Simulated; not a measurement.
CCl2FSi (charge +1, triplet)

Input

```
crystal:
  periodic: [false, false, false]
  atoms:
    - symbol: C
      position_ang: [0.082040, 0.593602, -0.841497]
    - symbol: Cl
      position_ang: [-1.725463, 0.820220, 1.970101]
    - symbol: Cl
      position_ang: [0.037746, 1.763337, -1.945973]
    - symbol: F
      position_ang: [0.116806, -1.413014, 1.122968]
    - symbol: Si
      position_ang: [-0.468459, -0.022094, 0.705061]
basis:
  gaussian: {orbitals: def2-TZVPD}
output: {forces: true, orbitals: {seedname: orbitals}}
hamiltonian: {xc: {name: PBE0}}
magnetization: {spin_polarized: true, initial_magnetization: 2}
total_charge: 1
```

Launched as:

```sh
dft run input.yaml --threads 1 --pin off --max-ram 2610MiB --events-out events.jsonl --progress --plain --runs-dir runs
```

Geometry: B3LYP/6-31G*.

Level of theory: isolated molecule in a Gaussian basis; Kohn-Sham density functional theory, functional PBE0.

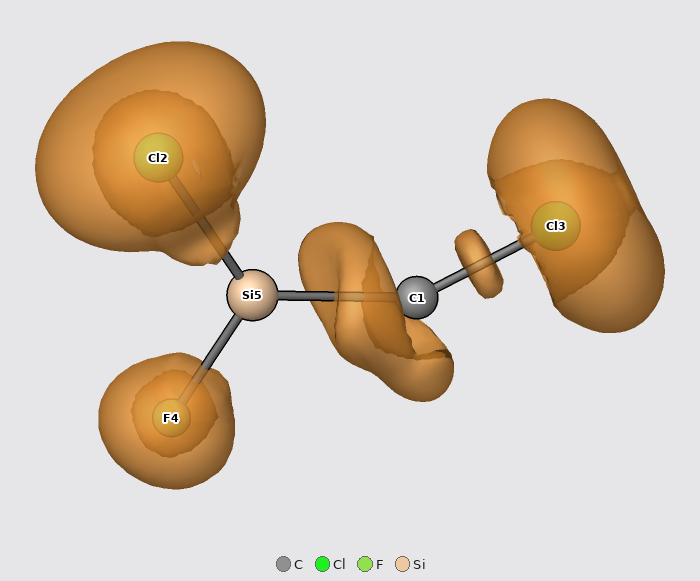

Figure 1. Isosurface of the ELF at 0.8 (orange), seen at an oblique angle. Core shells and regions of very low density are left out.

> Describe the localisation domains.

The surface consists of one region between bonded C–Cl atoms (shared pairs), one region between bonded C–Si atoms (shared pairs), one region on Cl in which the atom's valence shell and bonds are merged, one ring or bowl of non-bonding electrons around Cl and one region wrapped around F (its lone pairs, merged into a ring or cap). Along the contacts the grid gives the following. Si–F (1.57 Å): the ELF peaks at about 0.85 in the valence shell of F, 0.6 Å from its nucleus, and is about 0.55 at the midpoint. C–Cl (1.61 Å): the ELF peaks at about 0.85 between the atoms (a covalent bond).

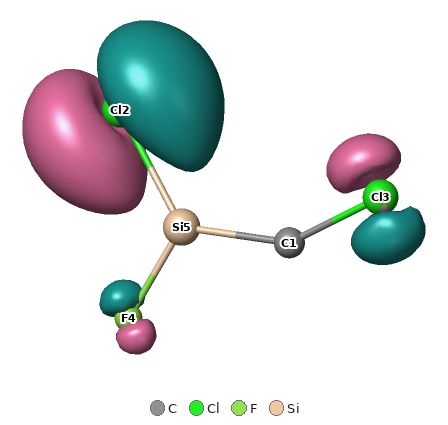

Figure 2. The HOMO (β) at ±0.15 Å⁻³ᐟ² (teal and pink are the two phases), seen at a tilt.

> What is the character of this orbital?

It lies mainly on Cl2 (about 80 %) and Cl3 (about 10 %); it is symmetric in the molecular plane (an in-plane orbital: σ, lone-pair or in-plane π type); largely a lone pair of Cl2. Its energy is −15.95 eV.

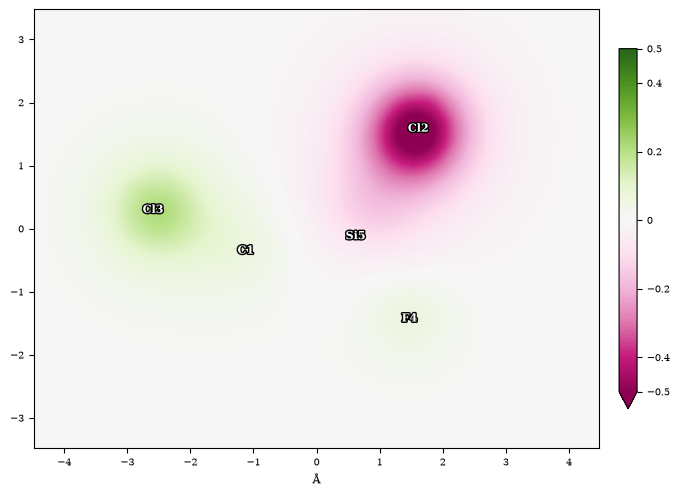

Figure 3. The HOMO−1 (β) on a plane 0.8 Å above the molecular plane (values in Å⁻³ᐟ²; the overall sign is arbitrary).

> Describe this orbital and give its energy.

Its weight (Hirshfeld) is mainly on Cl2 (about 75 %) and Cl3 (about 10 %); it changes sign across the molecular plane (π type). Its energy is −16.17 eV.

Cost: the run behind this (5 atoms in its input) took 21 s of wall time on one thread of Intel Xeon Platinum 8259CL (Skylake/Cascade Lake). The host was shared, and the program was a development build.
